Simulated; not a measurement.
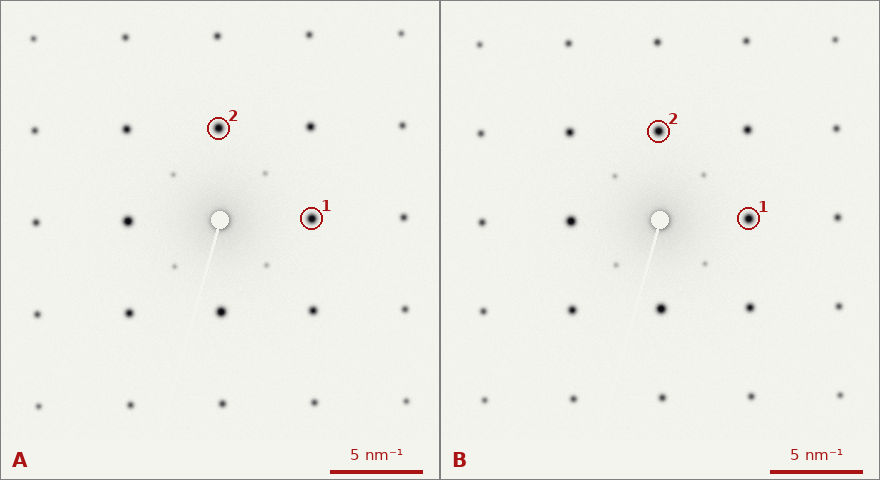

Kinematic electron diffraction patterns (300 kV, B = 0.5 Å², same scale) along [110] of the run's own cell, for the start and the end of one relaxation of LuSi2Ru2 with DFT PBEsol, scalar-relativistic, plane waves, PAW. k mesh 10×10×10. The start is a known structure type, and the relaxation ends in the nearest stationary point of its symmetry, not necessarily the ground state. Spot 1 is -1 1 -1 and spot 2 is -1 1 1 in both.

Start structure:

```
Lu Ru Si
1.0
    -1.98823    1.98823    5.20680
     1.98823   -1.98823    5.20680
     1.98823    1.98823   -5.20680
Lu Ru Si
1 2 2
Direct
  0.00000 0.00000 0.00000
  0.75000 0.25000 0.50000
  0.25000 0.75000 0.50000
  0.37400 0.37400 0.00000
  0.62600 0.62600 0.00000
```

**Which pattern belongs to the start structure, and which to the relaxed one?**

A is the start: its cell gives d(1) = 1.988 Å, d(2) = 1.988 Å and an angle of 90.0°. B is the relaxed structure, with d(1) = 2.056 Å (+3.4 %), d(2) = 2.056 Å (+3.4 %) and 90.0°.

**What did the relaxation do to the structure and the energy?**

The volume changed by -3.5 % to 15.89 Å³ an atom; with the mean shift removed, the atoms moved by up to 0.03 Å relative to the cell (Si most); the space group stayed I4/mmm (No. 139); the free energy fell by 83 meV an atom. Relaxed cell: a = 5.525 Å, b = 5.525 Å, c = 5.525 Å, α = 136.30°, β = 136.30°, γ = 63.51°.

Timing: the PBEsol cell relaxation behind this (5 atoms in its input) took 30 s of wall time on 4 threads of Intel Xeon Platinum 8488C (Sapphire Rapids), with a peak memory of 0.68 GiB. Command: `dft run input.yaml --threads 4 --pin off --max-ram 8192MiB --backend cpu --events-out ev --progress --plain --runs-dir out`. The host was shared, and the program was a development build.
